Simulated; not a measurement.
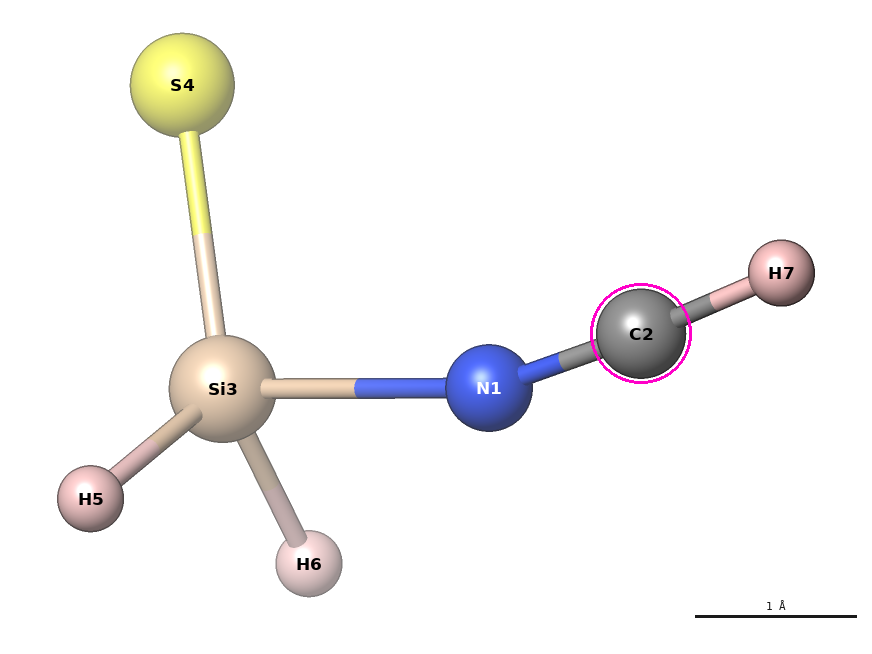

Orthographic view. Atoms fade into the background with distance from the viewer. Computed geometry: PBE-D4/def2-SVP optimisation. No frequency run is at hand to confirm it as a minimum.

Question: Name the neighbours of the circled atom.

Answer: The circled atom is C2; it is bonded to N1, H7.

Question: Which atom is nearest the viewer?

Answer: H7, 1.6 Å in front of the mean position.

Question: What is the shortest path along bonds from the circled atom to H6?

Answer: C2–N1–Si3–H6, 3 bonds; through space the two are 3.64 Å apart.

Question: Of Si3 and H5, which is nearer the viewer?

Answer: H5; the bond to Si3 points away from the viewer, so it looks shorter than its 1.51 Å.

Time and hardware: the run behind this (7 atoms in its input) needed 25 s on 2 threads of Intel Xeon Platinum 8488C. The host was shared with other jobs. The program was a development build.
